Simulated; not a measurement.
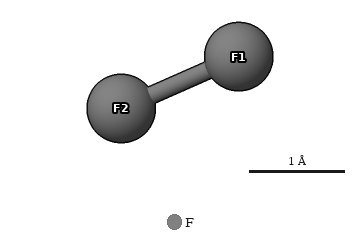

*The structure as given in the input (ball-and-stick view, seen at an oblique angle; atoms are numbered from 1 in the order of the input).*

Molecular dynamics, with input and output: F2 (part 1 of 2)

System: F2.
Method: HF/pcseg-1, RHF.

The geometry comes from this level: PBE0-D4/def2-TZVP. Figures and captions count atoms from 1; the log counts them from 0 in places.

## Input
```yaml
crystal:
  periodic: [false, false, false]
  atoms:
    - {symbol: F, position_ang: [-0.583900, 0.212400, -0.295000]}
    - {symbol: F, position_ang: [0.583900, -0.212400, 0.295000]}
basis:
  gaussian:
    orbitals: pcseg-1.json
md:
  timestep: 1 fs
  n_steps: 80
  ensemble: nve_milne
  temperature: 700
  initial_velocities: maxwell_boltzmann
  seed: 54
hamiltonian:
  xc: hf
```

Launch command:
```bash
dft run molecule.yaml --threads 1 --pin off --max-ram 2610MiB --events-out events.jsonl --progress --plain --runs-dir runs
```

## Log
```
Functional definition: HF
  name "HF"
  exchange = exact_x
  correlation = 0
276 factors; integrals over basis functions are off by at most 2.4e-4 eV
mean field evaluation 1: about -5404.1029 eV, gradient 1.8e1 eV
mean field evaluation 2: about -5404.1033 eV, gradient 1.8e1 eV
mean field evaluation 4: about -5404.6247 eV, gradient 1.0e0 eV
mean field evaluation 8: about -5404.6270 eV, gradient 9.1e-3 eV
mean field -5404.62698235 eV, -198.6163782137 hartree, gradient 9.2e-6 eV, S^2 0.000000; 0 other end points of the search recorded, 0 dependent functions left out
the calculation of the forces begins
reference -5404.62698235 eV, -198.6163782137 hartree; 9, 9 occupied and 19, 19 virtual orbitals, 276 factors
md step     0: t =     0.00 fs  T =   700.0 K  F+E_penalty+E_count = -5404.62698235 eV  E_kin = 0.030161 eV  conserved = -5404.59682169 eV  (28 SCF iters)
these checks for a lower state are left out or cut short: starts, cluster_reference, orbital_swaps, neighbouring_geometries, increment
276 factors; integrals over basis functions are off by at most 2.6e-4 eV
mean field evaluation 16: about -5404.6336 eV, gradient 1.5e-5 eV
mean field -5404.63362528 eV, -198.6166223369 hartree, gradient 1.5e-5 eV, S^2 0.000000; 0 other end points of the search recorded, 0 dependent functions left out
the calculation of the forces begins
reference -5404.63362528 eV, -198.6166223369 hartree; 9, 9 occupied and 19, 19 virtual orbitals, 276 factors
md step     1: t =     1.00 fs  T =   852.2 K  F+E_penalty+E_count = -5404.63362528 eV  E_kin = 0.036718 eV  conserved = -5404.59690776 eV  (22 SCF iters)
[... from here on the SCF iterations and repeated set-up lines of each step are left out, up to the last step ...]
md step     2: t =     2.00 fs  T =   938.1 K  F+E_penalty+E_count = -5404.63727601 eV  E_kin = 0.040419 eV  conserved = -5404.59685661 eV  (22 SCF iters)
md step     3: t =     3.00 fs  T =   934.9 K  F+E_penalty+E_count = -5404.63714420 eV  E_kin = 0.040280 eV  conserved = -5404.59686424 eV  (22 SCF iters)
md step     4: t =     4.00 fs  T =   840.2 K  F+E_penalty+E_count = -5404.63306234 eV  E_kin = 0.036203 eV  conserved = -5404.59685933 eV  (22 SCF iters)
md step     5: t =     5.00 fs  T =   668.9 K  F+E_penalty+E_count = -5404.62567614 eV  E_kin = 0.028819 eV  conserved = -5404.59685713 eV  (22 SCF iters)
md step     6: t =     6.00 fs  T =   453.7 K  F+E_penalty+E_count = -5404.61641331 eV  E_kin = 0.019548 eV  conserved = -5404.59686499 eV  (22 SCF iters)
md step     7: t =     7.00 fs  T =   240.7 K  F+E_penalty+E_count = -5404.60723419 eV  E_kin = 0.010372 eV  conserved = -5404.59686209 eV  (22 SCF iters)
md step     8: t =     8.00 fs  T =    77.6 K  F+E_penalty+E_count = -5404.60020372 eV  E_kin = 0.003342 eV  conserved = -5404.59686149 eV  (22 SCF iters)
md step     9: t =     9.00 fs  T =     2.4 K  F+E_penalty+E_count = -5404.59696937 eV  E_kin = 0.000105 eV  conserved = -5404.59686436 eV  (22 SCF iters)
md step    10: t =    10.00 fs  T =    33.4 K  F+E_penalty+E_count = -5404.59830120 eV  E_kin = 0.001437 eV  conserved = -5404.59686409 eV  (17 SCF iters)
md step    11: t =    11.00 fs  T =   162.8 K  F+E_penalty+E_count = -5404.60388042 eV  E_kin = 0.007016 eV  conserved = -5404.59686407 eV  (22 SCF iters)
md step    12: t =    12.00 fs  T =   360.4 K  F+E_penalty+E_count = -5404.61238904 eV  E_kin = 0.015529 eV  conserved = -5404.59685968 eV  (22 SCF iters)
md step    13: t =    13.00 fs  T =   580.5 K  F+E_penalty+E_count = -5404.62187356 eV  E_kin = 0.025011 eV  conserved = -5404.59686217 eV  (22 SCF iters)
md step    14: t =    14.00 fs  T =   775.3 K  F+E_penalty+E_count = -5404.63026807 eV  E_kin = 0.033405 eV  conserved = -5404.59686297 eV  (22 SCF iters)
md step    15: t =    15.00 fs  T =   905.7 K  F+E_penalty+E_count = -5404.63587796 eV  E_kin = 0.039023 eV  conserved = -5404.59685475 eV  (22 SCF iters)
md step    16: t =    16.00 fs  T =   948.1 K  F+E_penalty+E_count = -5404.63770930 eV  E_kin = 0.040849 eV  conserved = -5404.59686021 eV  (22 SCF iters)
md step    17: t =    17.00 fs  T =   898.9 K  F+E_penalty+E_count = -5404.63559355 eV  E_kin = 0.038731 eV  conserved = -5404.59686226 eV  (22 SCF iters)
md step    18: t =    18.00 fs  T =   771.9 K  F+E_penalty+E_count = -5404.63011351 eV  E_kin = 0.033259 eV  conserved = -5404.59685441 eV  (22 SCF iters)
md step    19: t =    19.00 fs  T =   592.9 K  F+E_penalty+E_count = -5404.62240582 eV  E_kin = 0.025546 eV  conserved = -5404.59686012 eV  (22 SCF iters)
md step    20: t =    20.00 fs  T =   395.4 K  F+E_penalty+E_count = -5404.61390010 eV  E_kin = 0.017038 eV  conserved = -5404.59686188 eV  (22 SCF iters)
md step    21: t =    21.00 fs  T =   213.6 K  F+E_penalty+E_count = -5404.60605969 eV  E_kin = 0.009203 eV  conserved = -5404.59685677 eV  (22 SCF iters)
md step    22: t =    22.00 fs  T =    76.7 K  F+E_penalty+E_count = -5404.60016599 eV  E_kin = 0.003306 eV  conserved = -5404.59685979 eV  (22 SCF iters)
md step    23: t =    23.00 fs  T =     6.6 K  F+E_penalty+E_count = -5404.59714417 eV  E_kin = 0.000284 eV  conserved = -5404.59686035 eV  (22 SCF iters)
md step    24: t =    24.00 fs  T =    13.9 K  F+E_penalty+E_count = -5404.59745648 eV  E_kin = 0.000597 eV  conserved = -5404.59685969 eV  (16 SCF iters)
md step    25: t =    25.00 fs  T =    97.5 K  F+E_penalty+E_count = -5404.60105805 eV  E_kin = 0.004199 eV  conserved = -5404.59685891 eV  (30 SCF iters)
md step    26: t =    26.00 fs  T =   244.5 K  F+E_penalty+E_count = -5404.60739301 eV  E_kin = 0.010535 eV  conserved = -5404.59685835 eV  (22 SCF iters)
md step    27: t =    27.00 fs  T =   431.6 K  F+E_penalty+E_count = -5404.61545890 eV  E_kin = 0.018597 eV  conserved = -5404.59686238 eV  (22 SCF iters)
md step    28: t =    28.00 fs  T =   628.3 K  F+E_penalty+E_count = -5404.62393060 eV  E_kin = 0.027073 eV  conserved = -5404.59685801 eV  (22 SCF iters)
md step    29: t =    29.00 fs  T =   800.1 K  F+E_penalty+E_count = -5404.63133044 eV  E_kin = 0.034474 eV  conserved = -5404.59685671 eV  (22 SCF iters)
md step    30: t =    30.00 fs  T =   914.4 K  F+E_penalty+E_count = -5404.63626224 eV  E_kin = 0.039398 eV  conserved = -5404.59686404 eV  (22 SCF iters)
md step    31: t =    31.00 fs  T =   947.3 K  F+E_penalty+E_count = -5404.63767447 eV  E_kin = 0.040817 eV  conserved = -5404.59685779 eV  (22 SCF iters)
md step    32: t =    32.00 fs  T =   887.8 K  F+E_penalty+E_count = -5404.63510946 eV  E_kin = 0.038253 eV  conserved = -5404.59685670 eV  (22 SCF iters)
md step    33: t =    33.00 fs  T =   743.2 K  F+E_penalty+E_count = -5404.62888868 eV  E_kin = 0.032024 eV  conserved = -5404.59686490 eV  (22 SCF iters)
md step    34: t =    34.00 fs  T =   540.5 K  F+E_penalty+E_count = -5404.62014867 eV  E_kin = 0.023289 eV  conserved = -5404.59685976 eV  (22 SCF iters)
md step    35: t =    35.00 fs  T =   320.9 K  F+E_penalty+E_count = -5404.61068433 eV  E_kin = 0.013825 eV  conserved = -5404.59685977 eV  (22 SCF iters)
md step    36: t =    36.00 fs  T =   132.7 K  F+E_penalty+E_count = -5404.60258273 eV  E_kin = 0.005718 eV  conserved = -5404.59686521 eV  (22 SCF iters)
md step    37: t =    37.00 fs  T =    19.7 K  F+E_penalty+E_count = -5404.59771192 eV  E_kin = 0.000849 eV  conserved = -5404.59686330 eV  (22 SCF iters)
md step    38: t =    38.00 fs  T =     8.5 K  F+E_penalty+E_count = -5404.59722992 eV  E_kin = 0.000367 eV  conserved = -5404.59686338 eV  (16 SCF iters)
md step    39: t =    39.00 fs  T =   101.9 K  F+E_penalty+E_count = -5404.60125438 eV  E_kin = 0.004392 eV  conserved = -5404.59686233 eV  (22 SCF iters)
md step    40: t =    40.00 fs  T =   277.6 K  F+E_penalty+E_count = -5404.60882272 eV  E_kin = 0.011959 eV  conserved = -5404.59686382 eV  (22 SCF iters)
md step    41: t =    41.00 fs  T =   494.6 K  F+E_penalty+E_count = -5404.61817588 eV  E_kin = 0.021313 eV  conserved = -5404.59686314 eV  (22 SCF iters)
md step    42: t =    42.00 fs  T =   705.0 K  F+E_penalty+E_count = -5404.62723051 eV  E_kin = 0.030374 eV  conserved = -5404.59685647 eV  (22 SCF iters)
md step    43: t =    43.00 fs  T =   864.1 K  F+E_penalty+E_count = -5404.63409324 eV  E_kin = 0.037232 eV  conserved = -5404.59686166 eV  (22 SCF iters)
md step    44: t =    44.00 fs  T =   942.5 K  F+E_penalty+E_count = -5404.63747087 eV  E_kin = 0.040609 eV  conserved = -5404.59686163 eV  (22 SCF iters)
md step    45: t =    45.00 fs  T =   928.7 K  F+E_penalty+E_count = -5404.63687025 eV  E_kin = 0.040016 eV  conserved = -5404.59685384 eV  (22 SCF iters)
md step    46: t =    46.00 fs  T =   829.4 K  F+E_penalty+E_count = -5404.63259839 eV  E_kin = 0.035737 eV  conserved = -5404.59686095 eV  (22 SCF iters)
md step    47: t =    47.00 fs  T =   667.1 K  F+E_penalty+E_count = -5404.62560384 eV  E_kin = 0.028742 eV  conserved = -5404.59686146 eV  (22 SCF iters)
md step    48: t =    48.00 fs  T =   472.9 K  F+E_penalty+E_count = -5404.61723176 eV  E_kin = 0.020376 eV  conserved = -5404.59685538 eV  (22 SCF iters)
md step    49: t =    49.00 fs  T =   280.9 K  F+E_penalty+E_count = -5404.60896429 eV  E_kin = 0.012104 eV  conserved = -5404.59686062 eV  (22 SCF iters)
md step    50: t =    50.00 fs  T =   123.4 K  F+E_penalty+E_count = -5404.60217561 eV  E_kin = 0.005315 eV  conserved = -5404.59686083 eV  (22 SCF iters)
md step    51: t =    51.00 fs  T =    25.2 K  F+E_penalty+E_count = -5404.59794449 eV  E_kin = 0.001086 eV  conserved = -5404.59685821 eV  (22 SCF iters)
md step    52: t =    52.00 fs  T =     1.6 K  F+E_penalty+E_count = -5404.59692815 eV  E_kin = 0.000069 eV  conserved = -5404.59685941 eV  (17 SCF iters)
md step    53: t =    53.00 fs  T =    56.2 K  F+E_penalty+E_count = -5404.59928045 eV  E_kin = 0.002421 eV  conserved = -5404.59685940 eV  (29 SCF iters)
md step    54: t =    54.00 fs  T =   180.5 K  F+E_penalty+E_count = -5404.60463960 eV  E_kin = 0.007778 eV  conserved = -5404.59686118 eV  (22 SCF iters)
md step    55: t =    55.00 fs  T =   355.4 K  F+E_penalty+E_count = -5404.61217145 eV  E_kin = 0.015314 eV  conserved = -5404.59685793 eV  (22 SCF iters)
md step    56: t =    56.00 fs  T =   552.4 K  F+E_penalty+E_count = -5404.62065694 eV  E_kin = 0.023799 eV  conserved = -5404.59685794 eV  (22 SCF iters)
md step    57: t =    57.00 fs  T =   737.8 K  F+E_penalty+E_count = -5404.62865228 eV  E_kin = 0.031789 eV  conserved = -5404.59686344 eV  (22 SCF iters)
md step    58: t =    58.00 fs  T =   878.3 K  F+E_penalty+E_count = -5404.63470178 eV  E_kin = 0.037845 eV  conserved = -5404.59685686 eV  (22 SCF iters)
md step    59: t =    59.00 fs  T =   945.3 K  F+E_penalty+E_count = -5404.63758561 eV  E_kin = 0.040728 eV  conserved = -5404.59685717 eV  (22 SCF iters)
md step    60: t =    60.00 fs  T =   921.9 K  F+E_penalty+E_count = -5404.63658660 eV  E_kin = 0.039722 eV  conserved = -5404.59686461 eV  (22 SCF iters)
md step    61: t =    61.00 fs  T =   808.8 K  F+E_penalty+E_count = -5404.63170630 eV  E_kin = 0.034849 eV  conserved = -5404.59685760 eV  (22 SCF iters)
md step    62: t =    62.00 fs  T =   624.6 K  F+E_penalty+E_count = -5404.62376942 eV  E_kin = 0.026911 eV  conserved = -5404.59685869 eV  (22 SCF iters)
md step    63: t =    63.00 fs  T =   405.7 K  F+E_penalty+E_count = -5404.61434742 eV  E_kin = 0.017482 eV  conserved = -5404.59686531 eV  (22 SCF iters)
md step    64: t =    64.00 fs  T =   199.7 K  F+E_penalty+E_count = -5404.60546426 eV  E_kin = 0.008603 eV  conserved = -5404.59686121 eV  (22 SCF iters)
md step    65: t =    65.00 fs  T =    52.9 K  F+E_penalty+E_count = -5404.59913976 eV  E_kin = 0.002277 eV  conserved = -5404.59686226 eV  (22 SCF iters)
md step    66: t =    66.00 fs  T =     0.0 K  F+E_penalty+E_count = -5404.59686435 eV  E_kin = 0.000000 eV  conserved = -5404.59686430 eV  (22 SCF iters)
md step    67: t =    67.00 fs  T =    53.7 K  F+E_penalty+E_count = -5404.59917992 eV  E_kin = 0.002316 eV  conserved = -5404.59686422 eV  (22 SCF iters)
md step    68: t =    68.00 fs  T =   201.2 K  F+E_penalty+E_count = -5404.60553374 eV  E_kin = 0.008670 eV  conserved = -5404.59686339 eV  (22 SCF iters)
md step    69: t =    69.00 fs  T =   407.8 K  F+E_penalty+E_count = -5404.61443134 eV  E_kin = 0.017572 eV  conserved = -5404.59685923 eV  (22 SCF iters)
md step    70: t =    70.00 fs  T =   626.3 K  F+E_penalty+E_count = -5404.62384897 eV  E_kin = 0.026986 eV  conserved = -5404.59686325 eV  (22 SCF iters)
md step    71: t =    71.00 fs  T =   810.1 K  F+E_penalty+E_count = -5404.63176435 eV  E_kin = 0.034903 eV  conserved = -5404.59686134 eV  (22 SCF iters)
md step    72: t =    72.00 fs  T =   922.8 K  F+E_penalty+E_count = -5404.63661299 eV  E_kin = 0.039759 eV  conserved = -5404.59685445 eV  (22 SCF iters)
md step    73: t =    73.00 fs  T =   944.9 K  F+E_penalty+E_count = -5404.63757654 eV  E_kin = 0.040715 eV  conserved = -5404.59686189 eV  (22 SCF iters)
md step    74: t =    74.00 fs  T =   877.3 K  F+E_penalty+E_count = -5404.63466087 eV  E_kin = 0.037800 eV  conserved = -5404.59686055 eV  (22 SCF iters)
md step    75: t =    75.00 fs  T =   736.5 K  F+E_penalty+E_count = -5404.62858818 eV  E_kin = 0.031734 eV  conserved = -5404.59685438 eV  (22 SCF iters)
md step    76: t =    76.00 fs  T =   550.5 K  F+E_penalty+E_count = -5404.62058174 eV  E_kin = 0.023720 eV  conserved = -5404.59686158 eV  (22 SCF iters)
md step    77: t =    77.00 fs  T =   353.7 K  F+E_penalty+E_count = -5404.61209916 eV  E_kin = 0.015239 eV  conserved = -5404.59686063 eV  (22 SCF iters)
md step    78: t =    78.00 fs  T =   179.3 K  F+E_penalty+E_count = -5404.60458122 eV  E_kin = 0.007724 eV  conserved = -5404.59685682 eV  (22 SCF iters)
md step    79: t =    79.00 fs  T =    55.4 K  F+E_penalty+E_count = -5404.59924525 eV  E_kin = 0.002385 eV  conserved = -5404.59686035 eV  (22 SCF iters)
these checks for a lower state are left out or cut short: starts, cluster_reference, orbital_swaps, neighbouring_geometries, increment
276 factors; integrals over basis functions are off by at most 2.0e-4 eV
mean field evaluation 512: about -5404.5969 eV, gradient 1.5e-5 eV
mean field -5404.59692266 eV, -198.6152735405 hartree, gradient 1.5e-5 eV, S^2 0.000000; 0 other end points of the search recorded, 0 dependent functions left out
the calculation of the forces begins
reference -5404.59692266 eV, -198.6152735405 hartree; 9, 9 occupied and 19, 19 virtual orbitals, 276 factors
276 factors; integrals over basis functions are off by at most 2.0e-4 eV
mean field -5404.59692266 eV, -198.6152735405 hartree, gradient 1.5e-5 eV, S^2 0.000000; 1 other end points of the search recorded, 0 dependent functions left out
the calculation of the forces begins
reference -5404.59692266 eV, -198.6152735405 hartree; 9, 9 occupied and 19, 19 virtual orbitals, 276 factors
md step    80: t =    80.00 fs  T =     1.5 K  F+E_penalty+E_count = -5404.59692266 eV  E_kin = 0.000063 eV  conserved = -5404.59685999 eV  (29 SCF iters)
```

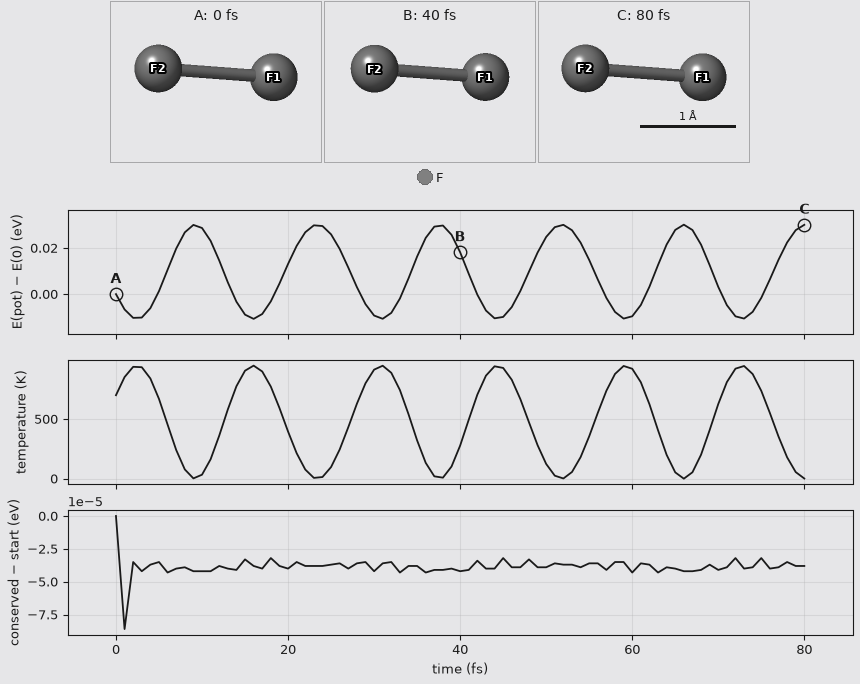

*Frames of the molecular dynamics (ball-and-stick, seen at a tilt) above the curves, on which the letters mark them.*

The trajectory kept here has 81 frames over 80 fs. The temperature starts at 700 K, ranges from 0 to 948 K and averages 489 K over the second half. The potential energy ends 0.030 eV above its first value. The conserved quantity stays within 8.6e-05 eV. After an unweighted best fit of the last frame on the first, the root-mean-square displacement is 0.01 Å.

```
Total energy: -5404.59692266 eV, -198.6152735405 hartree
Atom 0 at    -0.592913     0.215679    -0.299554 Å, force     1.557277    -0.566477     0.786773 eV/Å
Atom 1 at     0.592913    -0.215679     0.299554 Å, force    -1.557277     0.566477    -0.786773 eV/Å
Dipole moment:     0.000000    -0.000000     0.000000 e Å
```

## Trajectory as extended XYZ (Å, eV, eV/Å), 67 of the 81 frames kept, from step=0 to step=80
```
2
Properties=species:S:1:pos:R:3:forces:R:3 step=0 time_fs=0.0 energy=-5404.62698 temperature=700.0
F    -0.5839    0.2124   -0.2950    0.8312  -0.3024   0.4199
F     0.5839   -0.2124    0.2950   -0.8312   0.3024  -0.4199
2
Properties=species:S:1:pos:R:3:forces:R:3 step=1 time_fs=1.0 energy=-5404.63363 temperature=852.2
F    -0.5804    0.2111   -0.2932    0.5212  -0.1896   0.2633
F     0.5804   -0.2111    0.2932   -0.5212   0.1896  -0.2633
2
Properties=species:S:1:pos:R:3:forces:R:3 step=2 time_fs=2.0 energy=-5404.63728 temperature=938.1
F    -0.5766    0.2097   -0.2913    0.1734  -0.0631   0.0876
F     0.5766   -0.2097    0.2913   -0.1734   0.0631  -0.0876
2
Properties=species:S:1:pos:R:3:forces:R:3 step=4 time_fs=4.0 energy=-5404.63306 temperature=840.2
F    -0.5690    0.2070   -0.2875   -0.5852   0.2129  -0.2956
F     0.5690   -0.2070    0.2875    0.5852  -0.2129   0.2956
2
Properties=species:S:1:pos:R:3:forces:R:3 step=5 time_fs=5.0 energy=-5404.62568 temperature=668.9
F    -0.5655    0.2057   -0.2857   -0.9564   0.3479  -0.4832
F     0.5655   -0.2057    0.2857    0.9564  -0.3479   0.4832
2
Properties=species:S:1:pos:R:3:forces:R:3 step=6 time_fs=6.0 energy=-5404.61641 temperature=453.7
F    -0.5625    0.2046   -0.2842   -1.2898   0.4692  -0.6516
F     0.5625   -0.2046    0.2842    1.2898  -0.4692   0.6516
```

Cost: the run behind this (2 atoms in its input) took 4.8 s on one thread of Arm Neoverse V2. The host was shared with other jobs. The program was a development build.
